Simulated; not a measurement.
**Molecular dynamics of GaBH3F (part 1 of 3)**

- system: GaBH3F
- method: RKS B3LYP-D4/def2-SVP

It belongs to a series of runs on one base structure; here: dynamics from the last frame of an earlier run.

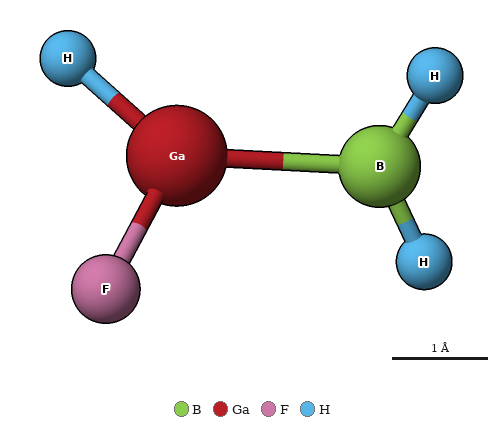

Fig. 1: The structure as given in the input (ball-and-stick view, seen at a tilt). Sticks mark near contacts.

## Input
```yaml
crystal:
  periodic: [false, false, false]
  atoms:
    - { symbol: B, position_ang: [-0.786879, 0.447588, -0.76463] }
    - { symbol: Ga, position_ang: [0.638774, -0.245278, 0.670998] }
    - { symbol: F, position_ang: [1.130976, -1.968867, 0.408076] }
    - { symbol: H, position_ang: [-1.70042, -0.227305, -0.98233] }
    - { symbol: H, position_ang: [-0.582974, 1.4744, -1.248036] }
    - { symbol: H, position_ang: [1.451192, 0.359212, 1.909888] }
basis:
  gaussian: { orbitals: def2-SVP }
hamiltonian:
  xc: b3lyp
  dispersion: d4
md:
  timestep: 1.0
  n_steps: 150
  ensemble: nvt_langevin
  temperature: 300.0
  initial_velocities: maxwell_boltzmann
  seed: 775348
  friction: 0.05
scf:
  lower_state_search: "off"
```

Hardware: 1 thread of an Arm (aarch64) CPU, shared host.

Run as:
```bash
dft run input.yaml --threads 1 --pin off --max-ram 2048MiB --backend cpu --events-out ev --progress --plain --runs-dir out
```

## Log
```
Engine: dft, aarch64-unknown-linux-gnu
Functional definition: B3LYP
  parameter a0 = 0.2
  parameter ax = 0.72
  parameter ac = 0.81
  exchange = (1 - a0 - ax)*slater_x + ax*b88_x + a0*exact_x
  correlation = (1 - ac)*vwn_rpa_c + ac*lyp_c
these checks for a lower state are left out or cut short: stability, starts, cluster_reference, orbital_swaps, neighbouring_geometries, increment
801 factors; integrals over basis functions are off by at most 3.1e-4 eV
mean field evaluation 1: about -55808.2593 eV, gradient 4.4e1 eV
mean field evaluation 2: about -55791.3811 eV, gradient 1.1e2 eV
mean field evaluation 4: about -55811.6581 eV, gradient 5.4e0 eV
mean field evaluation 8: about -55811.6974 eV, gradient 4.3e-2 eV
mean field evaluation 16: about -55811.6974 eV, gradient 2.6e-6 eV
mean field -55811.69743392 eV, -2051.0420501695 hartree, gradient 2.6e-6 eV, S^2 0.000000; 0 other end points of the search recorded, 0 dependent functions left out
the calculation of the forces begins
reference -55811.69766716 eV, -2051.0420587408 hartree; 24, 24 occupied and 51, 51 virtual orbitals, 801 factors
md step     0: t =     0.00 fs  T =   250.0 K  F+E_penalty+E_count = -55811.82839386 eV  E_kin = 0.193890 eV  (14 SCF iters)
these checks for a lower state are left out or cut short: stability, starts, cluster_reference, orbital_swaps, neighbouring_geometries, increment
801 factors; integrals over basis functions are off by at most 3.1e-4 eV
mean field -55811.65424679 eV, -2051.0404630714 hartree, gradient 2.7e-6 eV, S^2 0.000000; 0 other end points of the search recorded, 0 dependent functions left out
the calculation of the forces begins
reference -55811.65448019 eV, -2051.0404716487 hartree; 24, 24 occupied and 51, 51 virtual orbitals, 801 factors
md step     1: t =     1.00 fs  T =   174.3 K  F+E_penalty+E_count = -55811.78492004 eV  E_kin = 0.135200 eV  (21 SCF iters, 3 dispersion substeps)
[... from here on the SCF iterations and repeated set-up lines of each step are left out, up to the last step ...]
md step     2: t =     2.00 fs  T =   205.4 K  F+E_penalty+E_count = -55811.79248936 eV  E_kin = 0.159314 eV  (21 SCF iters, 3 dispersion substeps)
md step     3: t =     3.00 fs  T =   169.1 K  F+E_penalty+E_count = -55811.82801757 eV  E_kin = 0.131124 eV  (21 SCF iters, 3 dispersion substeps)
md step     4: t =     4.00 fs  T =   201.6 K  F+E_penalty+E_count = -55811.85037219 eV  E_kin = 0.156327 eV  (21 SCF iters, 3 dispersion substeps)
md step     5: t =     5.00 fs  T =   245.4 K  F+E_penalty+E_count = -55811.85304320 eV  E_kin = 0.190344 eV  (21 SCF iters, 3 dispersion substeps)
md step     6: t =     6.00 fs  T =   200.8 K  F+E_penalty+E_count = -55811.84632221 eV  E_kin = 0.155750 eV  (21 SCF iters, 3 dispersion substeps)
md step     7: t =     7.00 fs  T =   202.5 K  F+E_penalty+E_count = -55811.84265530 eV  E_kin = 0.157014 eV  (21 SCF iters, 3 dispersion substeps)
md step     8: t =     8.00 fs  T =   230.6 K  F+E_penalty+E_count = -55811.84847353 eV  E_kin = 0.178873 eV  (21 SCF iters, 3 dispersion substeps)
md step     9: t =     9.00 fs  T =   225.3 K  F+E_penalty+E_count = -55811.86433077 eV  E_kin = 0.174704 eV  (20 SCF iters, 3 dispersion substeps)
md step    10: t =    10.00 fs  T =   175.2 K  F+E_penalty+E_count = -55811.87467227 eV  E_kin = 0.135864 eV  (20 SCF iters, 3 dispersion substeps)
md step    11: t =    11.00 fs  T =   153.9 K  F+E_penalty+E_count = -55811.87481750 eV  E_kin = 0.119382 eV  (20 SCF iters, 3 dispersion substeps)
md step    12: t =    12.00 fs  T =   169.4 K  F+E_penalty+E_count = -55811.87089005 eV  E_kin = 0.131383 eV  (20 SCF iters, 3 dispersion substeps)
md step    13: t =    13.00 fs  T =   206.6 K  F+E_penalty+E_count = -55811.86442880 eV  E_kin = 0.160218 eV  (20 SCF iters, 3 dispersion substeps)
md step    14: t =    14.00 fs  T =   183.1 K  F+E_penalty+E_count = -55811.86228802 eV  E_kin = 0.141971 eV  (20 SCF iters, 3 dispersion substeps)
md step    15: t =    15.00 fs  T =   191.8 K  F+E_penalty+E_count = -55811.86686511 eV  E_kin = 0.148760 eV  (21 SCF iters, 3 dispersion substeps)
md step    16: t =    16.00 fs  T =   208.7 K  F+E_penalty+E_count = -55811.87114576 eV  E_kin = 0.161836 eV  (21 SCF iters, 3 dispersion substeps)
md step    17: t =    17.00 fs  T =   193.0 K  F+E_penalty+E_count = -55811.87539514 eV  E_kin = 0.149699 eV  (20 SCF iters, 3 dispersion substeps)
md step    18: t =    18.00 fs  T =   193.0 K  F+E_penalty+E_count = -55811.87840887 eV  E_kin = 0.149658 eV  (20 SCF iters, 3 dispersion substeps)
md step    19: t =    19.00 fs  T =   210.2 K  F+E_penalty+E_count = -55811.88000705 eV  E_kin = 0.163010 eV  (21 SCF iters, 3 dispersion substeps)
md step    20: t =    20.00 fs  T =   213.0 K  F+E_penalty+E_count = -55811.87698606 eV  E_kin = 0.165204 eV  (21 SCF iters, 3 dispersion substeps)
md step    21: t =    21.00 fs  T =   190.0 K  F+E_penalty+E_count = -55811.86872771 eV  E_kin = 0.147331 eV  (21 SCF iters, 3 dispersion substeps)
md step    22: t =    22.00 fs  T =   154.4 K  F+E_penalty+E_count = -55811.86059040 eV  E_kin = 0.119781 eV  (20 SCF iters, 3 dispersion substeps)
md step    23: t =    23.00 fs  T =   123.5 K  F+E_penalty+E_count = -55811.85676037 eV  E_kin = 0.095790 eV  (16 SCF iters, 3 dispersion substeps)
md step    24: t =    24.00 fs  T =   126.0 K  F+E_penalty+E_count = -55811.85320517 eV  E_kin = 0.097735 eV  (20 SCF iters, 3 dispersion substeps)
md step    25: t =    25.00 fs  T =   161.3 K  F+E_penalty+E_count = -55811.84908425 eV  E_kin = 0.125092 eV  (21 SCF iters, 3 dispersion substeps)
md step    26: t =    26.00 fs  T =   164.9 K  F+E_penalty+E_count = -55811.85139063 eV  E_kin = 0.127894 eV  (21 SCF iters, 3 dispersion substeps)
md step    27: t =    27.00 fs  T =   238.1 K  F+E_penalty+E_count = -55811.85654803 eV  E_kin = 0.184694 eV  (21 SCF iters, 3 dispersion substeps)
md step    28: t =    28.00 fs  T =   206.6 K  F+E_penalty+E_count = -55811.84480304 eV  E_kin = 0.160233 eV  (21 SCF iters, 3 dispersion substeps)
md step    29: t =    29.00 fs  T =   173.4 K  F+E_penalty+E_count = -55811.82525179 eV  E_kin = 0.134488 eV  (21 SCF iters, 3 dispersion substeps)
md step    30: t =    30.00 fs  T =   179.8 K  F+E_penalty+E_count = -55811.81083950 eV  E_kin = 0.139420 eV  (21 SCF iters, 3 dispersion substeps)
md step    31: t =    31.00 fs  T =   206.4 K  F+E_penalty+E_count = -55811.80582094 eV  E_kin = 0.160077 eV  (21 SCF iters, 3 dispersion substeps)
md step    32: t =    32.00 fs  T =   213.0 K  F+E_penalty+E_count = -55811.81584479 eV  E_kin = 0.165165 eV  (21 SCF iters, 3 dispersion substeps)
md step    33: t =    33.00 fs  T =   188.8 K  F+E_penalty+E_count = -55811.84223176 eV  E_kin = 0.146399 eV  (21 SCF iters, 3 dispersion substeps)
md step    34: t =    34.00 fs  T =   221.2 K  F+E_penalty+E_count = -55811.87037430 eV  E_kin = 0.171570 eV  (21 SCF iters, 3 dispersion substeps)
md step    35: t =    35.00 fs  T =   201.7 K  F+E_penalty+E_count = -55811.87993314 eV  E_kin = 0.156409 eV  (21 SCF iters, 3 dispersion substeps)
md step    36: t =    36.00 fs  T =   200.7 K  F+E_penalty+E_count = -55811.86926370 eV  E_kin = 0.155680 eV  (21 SCF iters, 3 dispersion substeps)
md step    37: t =    37.00 fs  T =   227.7 K  F+E_penalty+E_count = -55811.84466455 eV  E_kin = 0.176599 eV  (21 SCF iters, 3 dispersion substeps)
md step    38: t =    38.00 fs  T =   183.2 K  F+E_penalty+E_count = -55811.82140988 eV  E_kin = 0.142054 eV  (21 SCF iters, 3 dispersion substeps)
md step    39: t =    39.00 fs  T =   180.0 K  F+E_penalty+E_count = -55811.81620534 eV  E_kin = 0.139568 eV  (21 SCF iters, 3 dispersion substeps)
md step    40: t =    40.00 fs  T =   242.4 K  F+E_penalty+E_count = -55811.82486226 eV  E_kin = 0.188024 eV  (21 SCF iters, 3 dispersion substeps)
md step    41: t =    41.00 fs  T =   299.1 K  F+E_penalty+E_count = -55811.83761293 eV  E_kin = 0.231951 eV  (21 SCF iters, 3 dispersion substeps)
md step    42: t =    42.00 fs  T =   328.3 K  F+E_penalty+E_count = -55811.84892496 eV  E_kin = 0.254615 eV  (21 SCF iters, 3 dispersion substeps)
md step    43: t =    43.00 fs  T =   330.5 K  F+E_penalty+E_count = -55811.85297945 eV  E_kin = 0.256340 eV  (21 SCF iters, 3 dispersion substeps)
md step    44: t =    44.00 fs  T =   334.7 K  F+E_penalty+E_count = -55811.84526130 eV  E_kin = 0.259558 eV  (20 SCF iters, 3 dispersion substeps)
md step    45: t =    45.00 fs  T =   286.0 K  F+E_penalty+E_count = -55811.82765236 eV  E_kin = 0.221781 eV  (20 SCF iters, 3 dispersion substeps)
md step    46: t =    46.00 fs  T =   266.0 K  F+E_penalty+E_count = -55811.81937317 eV  E_kin = 0.206318 eV  (21 SCF iters, 3 dispersion substeps)
md step    47: t =    47.00 fs  T =   201.8 K  F+E_penalty+E_count = -55811.82390787 eV  E_kin = 0.156524 eV  (21 SCF iters, 3 dispersion substeps)
md step    48: t =    48.00 fs  T =   211.2 K  F+E_penalty+E_count = -55811.83143383 eV  E_kin = 0.163807 eV  (21 SCF iters, 3 dispersion substeps)
md step    49: t =    49.00 fs  T =   199.5 K  F+E_penalty+E_count = -55811.83425220 eV  E_kin = 0.154726 eV  (21 SCF iters, 3 dispersion substeps)
md step    50: t =    50.00 fs  T =   180.5 K  F+E_penalty+E_count = -55811.83675671 eV  E_kin = 0.140016 eV  (21 SCF iters, 3 dispersion substeps)
md step    51: t =    51.00 fs  T =   229.6 K  F+E_penalty+E_count = -55811.84204914 eV  E_kin = 0.178050 eV  (21 SCF iters, 3 dispersion substeps)
md step    52: t =    52.00 fs  T =   235.4 K  F+E_penalty+E_count = -55811.84387461 eV  E_kin = 0.182535 eV  (21 SCF iters, 3 dispersion substeps)
md step    53: t =    53.00 fs  T =   176.6 K  F+E_penalty+E_count = -55811.83975552 eV  E_kin = 0.136985 eV  (21 SCF iters, 3 dispersion substeps)
md step    54: t =    54.00 fs  T =   160.2 K  F+E_penalty+E_count = -55811.83606381 eV  E_kin = 0.124226 eV  (21 SCF iters, 3 dispersion substeps)
md step    55: t =    55.00 fs  T =   156.1 K  F+E_penalty+E_count = -55811.83128580 eV  E_kin = 0.121037 eV  (21 SCF iters, 3 dispersion substeps)
md step    56: t =    56.00 fs  T =   164.8 K  F+E_penalty+E_count = -55811.82710383 eV  E_kin = 0.127825 eV  (21 SCF iters, 3 dispersion substeps)
md step    57: t =    57.00 fs  T =   156.1 K  F+E_penalty+E_count = -55811.83386218 eV  E_kin = 0.121057 eV  (20 SCF iters, 3 dispersion substeps)
md step    58: t =    58.00 fs  T =   235.7 K  F+E_penalty+E_count = -55811.85006816 eV  E_kin = 0.182797 eV  (20 SCF iters, 3 dispersion substeps)
md step    59: t =    59.00 fs  T =   200.3 K  F+E_penalty+E_count = -55811.85972756 eV  E_kin = 0.155348 eV  (21 SCF iters, 3 dispersion substeps)
md step    60: t =    60.00 fs  T =   196.3 K  F+E_penalty+E_count = -55811.85885601 eV  E_kin = 0.152237 eV  (20 SCF iters, 3 dispersion substeps)
md step    61: t =    61.00 fs  T =   203.0 K  F+E_penalty+E_count = -55811.85490033 eV  E_kin = 0.157475 eV  (20 SCF iters, 3 dispersion substeps)
md step    62: t =    62.00 fs  T =   195.9 K  F+E_penalty+E_count = -55811.84775538 eV  E_kin = 0.151948 eV  (20 SCF iters, 3 dispersion substeps)
md step    63: t =    63.00 fs  T =   165.9 K  F+E_penalty+E_count = -55811.84098205 eV  E_kin = 0.128663 eV  (21 SCF iters, 3 dispersion substeps)
md step    64: t =    64.00 fs  T =   240.2 K  F+E_penalty+E_count = -55811.83404115 eV  E_kin = 0.186303 eV  (20 SCF iters, 3 dispersion substeps)
md step    65: t =    65.00 fs  T =   233.1 K  F+E_penalty+E_count = -55811.82539448 eV  E_kin = 0.180799 eV  (19 SCF iters, 3 dispersion substeps)
md step    66: t =    66.00 fs  T =   198.1 K  F+E_penalty+E_count = -55811.82276580 eV  E_kin = 0.153624 eV  (20 SCF iters, 3 dispersion substeps)
md step    67: t =    67.00 fs  T =   198.5 K  F+E_penalty+E_count = -55811.82981797 eV  E_kin = 0.153923 eV  (20 SCF iters, 3 dispersion substeps)
md step    68: t =    68.00 fs  T =   171.7 K  F+E_penalty+E_count = -55811.83906707 eV  E_kin = 0.133180 eV  (20 SCF iters, 3 dispersion substeps)
md step    69: t =    69.00 fs  T =   258.8 K  F+E_penalty+E_count = -55811.84424592 eV  E_kin = 0.200742 eV  (20 SCF iters, 3 dispersion substeps)
md step    70: t =    70.00 fs  T =   233.3 K  F+E_penalty+E_count = -55811.84006344 eV  E_kin = 0.180937 eV  (20 SCF iters, 3 dispersion substeps)
md step    71: t =    71.00 fs  T =   237.5 K  F+E_penalty+E_count = -55811.82801997 eV  E_kin = 0.184165 eV  (20 SCF iters, 3 dispersion substeps)
md step    72: t =    72.00 fs  T =   187.0 K  F+E_penalty+E_count = -55811.82083477 eV  E_kin = 0.145016 eV  (20 SCF iters, 3 dispersion substeps)
md step    73: t =    73.00 fs  T =   171.2 K  F+E_penalty+E_count = -55811.83288246 eV  E_kin = 0.132790 eV  (20 SCF iters, 3 dispersion substeps)
md step    74: t =    74.00 fs  T =   183.1 K  F+E_penalty+E_count = -55811.85637659 eV  E_kin = 0.141969 eV  (20 SCF iters, 3 dispersion substeps)
md step    75: t =    75.00 fs  T =   160.6 K  F+E_penalty+E_count = -55811.86139996 eV  E_kin = 0.124565 eV  (20 SCF iters, 3 dispersion substeps)
md step    76: t =    76.00 fs  T =    77.5 K  F+E_penalty+E_count = -55811.84521748 eV  E_kin = 0.060131 eV  (20 SCF iters, 3 dispersion substeps)
md step    77: t =    77.00 fs  T =    86.3 K  F+E_penalty+E_count = -55811.83970427 eV  E_kin = 0.066952 eV  (15 SCF iters, 3 dispersion substeps)
md step    78: t =    78.00 fs  T =    99.5 K  F+E_penalty+E_count = -55811.85431989 eV  E_kin = 0.077152 eV  (20 SCF iters, 3 dispersion substeps)
md step    79: t =    79.00 fs  T =   154.4 K  F+E_penalty+E_count = -55811.87380490 eV  E_kin = 0.119743 eV  (20 SCF iters, 3 dispersion substeps)
md step    80: t =    80.00 fs  T =   136.8 K  F+E_penalty+E_count = -55811.87343420 eV  E_kin = 0.106114 eV  (20 SCF iters, 3 dispersion substeps)
md step    81: t =    81.00 fs  T =   156.0 K  F+E_penalty+E_count = -55811.85372958 eV  E_kin = 0.120983 eV  (21 SCF iters, 3 dispersion substeps)
md step    82: t =    82.00 fs  T =   144.7 K  F+E_penalty+E_count = -55811.84379996 eV  E_kin = 0.112220 eV  (21 SCF iters, 3 dispersion substeps)
md step    83: t =    83.00 fs  T =   203.6 K  F+E_penalty+E_count = -55811.85677699 eV  E_kin = 0.157902 eV  (21 SCF iters, 3 dispersion substeps)
md step    84: t =    84.00 fs  T =   202.0 K  F+E_penalty+E_count = -55811.86978656 eV  E_kin = 0.156683 eV  (21 SCF iters, 3 dispersion substeps)
md step    85: t =    85.00 fs  T =   185.7 K  F+E_penalty+E_count = -55811.86759839 eV  E_kin = 0.144047 eV  (21 SCF iters, 3 dispersion substeps)
md step    86: t =    86.00 fs  T =   143.2 K  F+E_penalty+E_count = -55811.85878474 eV  E_kin = 0.111047 eV  (21 SCF iters, 3 dispersion substeps)
md step    87: t =    87.00 fs  T =   173.3 K  F+E_penalty+E_count = -55811.85130326 eV  E_kin = 0.134412 eV  (21 SCF iters, 3 dispersion substeps)
md step    88: t =    88.00 fs  T =   147.3 K  F+E_penalty+E_count = -55811.84477789 eV  E_kin = 0.114237 eV  (21 SCF iters, 3 dispersion substeps)
md step    89: t =    89.00 fs  T =   110.4 K  F+E_penalty+E_count = -55811.83921237 eV  E_kin = 0.085596 eV  (21 SCF iters, 3 dispersion substeps)
md step    90: t =    90.00 fs  T =   119.7 K  F+E_penalty+E_count = -55811.83785122 eV  E_kin = 0.092856 eV  (21 SCF iters, 3 dispersion substeps)
md step    91: t =    91.00 fs  T =   111.5 K  F+E_penalty+E_count = -55811.84256525 eV  E_kin = 0.086471 eV  (21 SCF iters, 3 dispersion substeps)
```

Cost: the B3LYP-D4/def2-SVP dynamics run behind this (6 atoms in its input) needed 3.6 min of wall time on one thread (processor not recorded). The program was a development build.
